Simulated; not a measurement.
Run report: GdSi, single-point calculation

- system: GdSi (Cmcm, 4 atoms in the cell)
- method: DFT, PBE, paw_fr, spin-orbit coupling, Ueff = 5 eV on Gd f

The structure was built on a prototype by a generator; it need not be a known phase. The run did not end well. Figures and captions count atoms from 1; the log counts them from 0 in places.

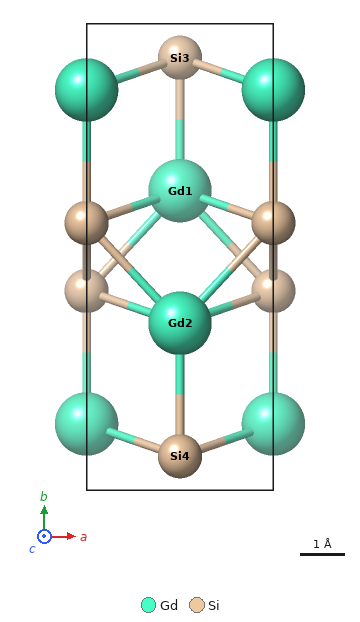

**Figure 1.** The structure (ball-and-stick view of the cell 2 times as large as that of the calculation, set on its symmetry axes, along the c axis; atoms are numbered from 1 in the order of the input). An atom can appear more than once, as a periodic image. Near neighbours in the periodic cell (some may lie outside the picture): Gd has 7 Si at 2.99 to 3.15 Å; Si has 7 Gd at 2.99 to 3.15 Å and 2 Si at 2.49 Å.

**The input**
```yaml
crystal:
  lattice:
    - [2.1473749583, -5.3637439106, 0.0]
    - [2.1473749583, 5.3637439106, 0.0]
    - [0.0, 0.0, 3.8759687231]
  atoms:
    - { symbol: Gd, position: [0.8579174823, 0.1420825177, 0.25], spin: 7.0, spin_axis: [0, 0, 1] }
    - { symbol: Gd, position: [0.1420825177, 0.8579174823, 0.75], spin: 7.0, spin_axis: [0, 0, 1] }
    - { symbol: Si, position: [0.5729115439, 0.4270884561, 0.25] }
    - { symbol: Si, position: [0.4270884561, 0.5729115439, 0.75] }
basis:
  ecutwfc: 420
  ecutrho_ratio: 4
kpoints:
  mp_grid: { grid: [10, 10, 8] }
hamiltonian:
  xc: pbe
  pseudopotentials: { kind: paw_fr }
  hubbard: { sites: [{ species: Gd, l: f, u_eff: 5.0 }], double_counting: amf }
scf:
  occupations: { method: gaussian, width: 0.05 }
  mixing: { preconditioner: kerker_dos }
output:
  forces: true
  stress: true
magnetization:
  noncollinear: true
  spin_orbit: true
```

Launched with:
```bash
dft run input.yaml --threads 2 --pin off --max-ram 2662MiB --backend cpu --events-out ev --progress --plain --runs-dir out
```

**The program's output**
```
Warning: output.stress: scf.convergence.dr2_threshold = 1e-7 eV (the SCF's general default) is looser than the 4e-10 eV advised for a printed stress (1e-10 eV for each atom of the cell: 4). What an SCF threshold leaves in a stress goes as its square root, and in the free energy as the threshold itself, and one threshold admits the most on a small cell: of the crystals measured, under no hybrid functional and no lock of the moments, on runs that ended without the residual-converged pass, on stresses that held no estimate of that error, the worst erred by over 100 MPa in a component at 1e-7 eV an atom and by under 5 at 1e-10. Set scf.convergence.dr2_threshold to 4e-10 eV or tighter. The threshold is an SCF's pass mark: one that does not reach it within its budget of iterations ends unconverged, or closes short of it on a stop that the run arms, and scf.convergence.dr2_threshold's page says what that costs each kind of run
Gd: projections on atomic orbitals take those of the free atom [Kr 4d10] 4f7 5s2 5p6 5d1 6s2, of charge +0.00 (hamiltonian.pseudopotentials.projection_atoms); the dataset's partial waves leave at most 3.2e-4 of an orbital's norm unspanned inside its sphere
Si: projections on atomic orbitals take those of the free atom [Ne] 3s2 3p2, of charge +0.00 (hamiltonian.pseudopotentials.projection_atoms); the dataset's partial waves leave at most 5.1e-12 of an orbital's norm unspanned inside its sphere
band count auto-derived: 68, from the close of a first SCF at 54 (N_el = 44.0; filled up to band 44; 54 by the electrons, moments and atoms)
Engine: dft, aarch64-unknown-linux-gnu
Pseudopotentials: kind: paw_fr
Pseudopotential: Gd, paw_fr, valence charge 18, recommended cutoff 420 eV (normal), Gd.paw#standard-fr
Pseudopotential: Si, paw_fr, valence charge 4, recommended cutoff 420 eV (normal), Si.paw#standard-fr
Functional definition: PBE
  parameter kappa = 0.804
  parameter beta = 0.06672455060314922
  exchange = pbe_x(kappa = kappa, mu = beta*pi^2/3)
  correlation = pbe_c(beta = beta)
Crystal: 4 atoms, lattice volume = 89.287 Å³
Basis set: ecut = 420 eV, 1747 PW (Γ), exchange–correlation on 80×80×54 points (8 copies of the dense FFT grid, shifted against one another)
Bands: 54, of which v1, the nominal top of the filled ones, is band 44 counted from 1 (43 counted from 0)
Symmetry: 4 space group operations + 4 with time reversal
Magnetic group: BNS 63.462 (UNI 560), of the structure as read, at distance tolerance 4.5e-5 Å
k-points: 155 of 800 (time reversal used)
Projection manifold: j_resolved (fully-relativistic pseudo-atomic orbitals)
Non-local potential: Gd, projectors of the file, l = 0: 3, l = 1: 4, l = 2: 4, l = 3: 6
Non-local potential: Si, projectors of the file, l = 0: 2, l = 1: 4, l = 2: 4
PAW form: soft (Blöchl's): semilocal exchange-correlation on the pseudo side does not see the compensation charge
PAW one-centre angular grid: Gd, 590 points (default); XC on 64 Gauss nodes
PAW one-centre angular grid: Si, 110 points (default); XC on 64 Gauss nodes
Initial density: superposition of atomic densities (chi_scale 0.1, normalization cell)
Starting moments: Σ|m| = 14 μB on 2 of 4 sites
Initial wavefunctions: pseudopotential atomic-orbital guess
Functional: x = pbe(κ = 0.804, μ = 0.2195149727645171), c = pbe(β = 0.06672455060314922)
spin=Noncollinear: DOS-adaptive Kerker preconditioning applied to the charge; magnetization (m_x, m_y, m_z) channels mix plain (no charge-response kernel on spin).
SCF iter   1: F=—  HF=-19955.310075 eV  |F-HF|=—  |Δ(HF+E_count)|=         —  Δρ=4.32e-1  dr2=5.26e0  dr2_m=3.81e1  ethr=3.10e-3  |M|=1.51e1 ∫|m|=1.52e1 μB  |m|>n=0.0e0 m-floor=0.0e0 τ_xc=6.4e-15 mc-row=0.0e0  β_m=1.00  ⟨swp⟩=6.8  Hψ=47952  notcnv=0  defer=1
SCF iter   2: F=—  HF=-19948.176048 eV  |F-HF|=—  |Δ(HF+E_count)|=    7.13e0  Δρ=1.95e-2  dr2=4.77e-1  dr2_m=7.53e-2  ethr=3.10e-3  |M|=1.40e1 ∫|m|=1.43e1 μB  |m|>n=2.3e-5 m-floor=3.5e-5 τ_xc=2.7e-3 mc-row=3.5e-5  β_m=0.30  ⟨swp⟩=6.0  Hψ=24146  notcnv=0  defer=426
SCF iter   3: F=—  HF=-19954.692065 eV  |F-HF|=—  |Δ(HF+E_count)|=    6.52e0  Δρ=3.03e-2  dr2=1.13e0  dr2_m=6.64e-2  ethr=1.08e-3  |M|=1.44e1 ∫|m|=1.46e1 μB  |m|>n=0.0e0 m-floor=0.0e0 τ_xc=3.8e-3 mc-row=0.0e0  β_m=1.00  ⟨swp⟩=6.4  Hψ=22582  notcnv=0  defer=56
SCF iter   4: F=—  HF=-19957.413133 eV  |F-HF|=—  |Δ(HF+E_count)|=    2.72e0  Δρ=5.04e-2  dr2=1.98e0  dr2_m=4.39e-1  ethr=1.08e-3  |M|=1.35e1 ∫|m|=1.37e1 μB  |m|>n=0.0e0 m-floor=0.0e0 τ_xc=4.7e-3 mc-row=0.0e0  β_m=0.30  ⟨swp⟩=5.0  Hψ=27857  notcnv=0  defer=375
```

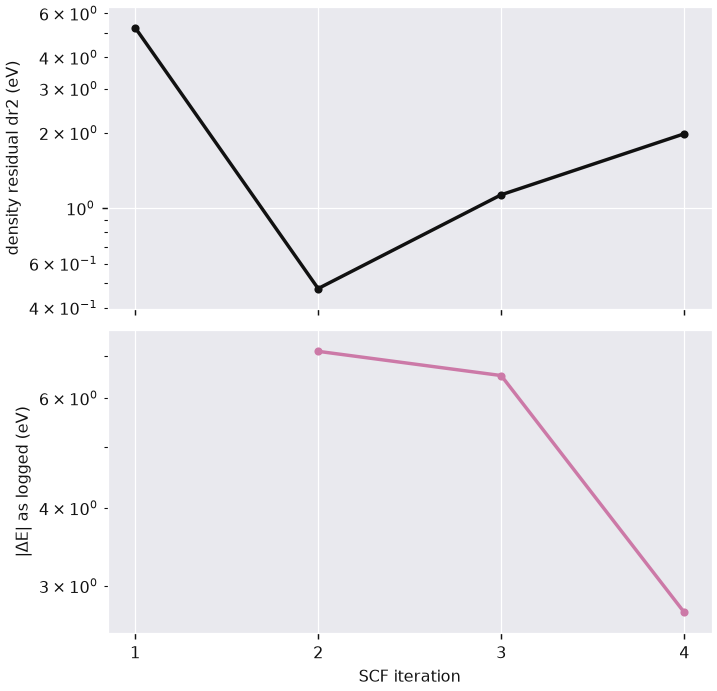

**Figure 2.** Convergence of the self-consistent field: density residual dr2 and size of the energy change against the SCF iteration. The run ended after 4 iterations.

```
Error: SIGTERM received: cancelled by the caller after 4 completed SCF iterations
```

**Outcome**

```csv
quantity,value
outcome,stopped at the time limit
space group (tolerance 0.01 Å),Cmcm (63)
hardware,"2 threads of Arm Neoverse V1, 24 GiB of memory available, shared host"
wall time,87 s (CPU time 2.9 min)
peak memory,2 GiB
```

**What went wrong**

Settings chosen away from the usual ones: hamiltonian.pseudopotentials = {"kind": "paw_fr"}, magnetization = {"noncollinear": true, "spin_orbit": true}, scf.mixing.preconditioner = "kerker_dos", hamiltonian.hubbard = {"sites": [{"species": "Gd", "l": "f", "u_eff": 5.0}], "double_counting": "amf"}. The run was cut off by its time limit, so the output is incomplete. The program warns: the SCF threshold is looser than advised for the printed stress; cancelled by the caller after 4 completed SCF iterations.
